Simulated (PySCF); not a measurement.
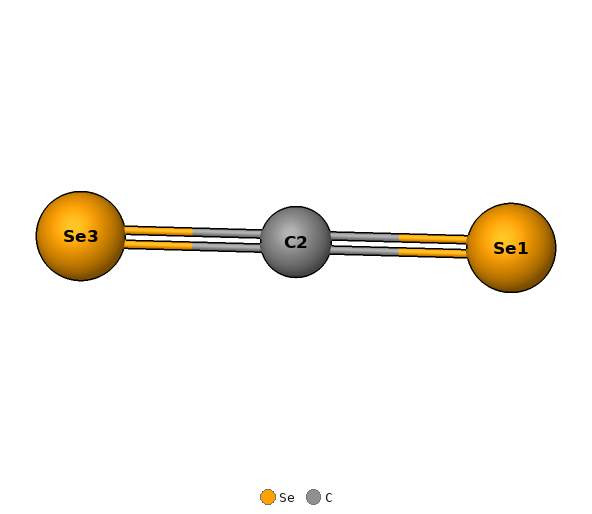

The geometry was computed by an optimisation with GFN2-xTB. No frequency run is at hand to confirm it as a minimum. Properties computed with delta-SCF UKS SCAN, pcX-2 on the ionised atom, pcseg-1 elsewhere, spin-free X2C (PySCF 2.14.0).

Give the core-electron binding energies (to vacuum) of C2 1s.

| atom | level | binding energy (eV) |
| --- | --- | --- |
| C2 | 1s | 292.7 |

The geometry is semi-empirical. Around Se such bond lengths and angles can be off by a tenth of an ångström or more and by several degrees, and values that hang on the shape move with them.

Timing: the PySCF run behind this (3 atoms in its input) took 1.7 s of wall time on one thread (processor not recorded).
